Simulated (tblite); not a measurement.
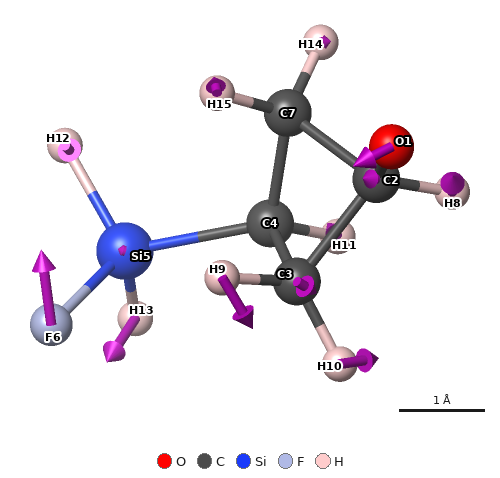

This is a relaxation of C₄H₈FOSi (multiplicity 2). The starting structure is drawn; purple arrows show the displacements, at their true length. The two geometries are superimposed by the best rigid fit.

A ball-and-stick model, seen from a free direction.

Method: GFN2-xTB geometry optimisation, gas phase (tblite). 

### What did the optimiser do to the structure, and how much energy did it gain?

After 90 geometry steps the energy has fallen by 80.7 kJ/mol. The largest move after the best rigid fit is that of H13, 0.94 Å. Largest moves by element: H 0.94 Å, F 0.92 Å, O 0.54 Å, C 0.38 Å, Si 0.09 Å. Near-neighbour distances that change, for instance: O1–C2 1.361 → 1.284 Å, Si5–F6 1.681 → 1.605 Å, C2–C3 1.542 → 1.606 Å, C4–Si5 1.847 → 1.906 Å. Bond angles that change, for instance: H12–Si5–H13 105.7° → 116.5°, H14–C7–H15 116.5° → 109.4°, C3–C4–C7 85.6° → 92.6°. Among other motions, torsion angles change about C4–Si5 by about 40°.

Cost: the GFN2-xTB geometry optimisation behind this (15 atoms in its input) took 0.54 s on one thread of Arm Neoverse V1, with a peak memory of 0.18 GiB. The host was shared, so the time is rough.
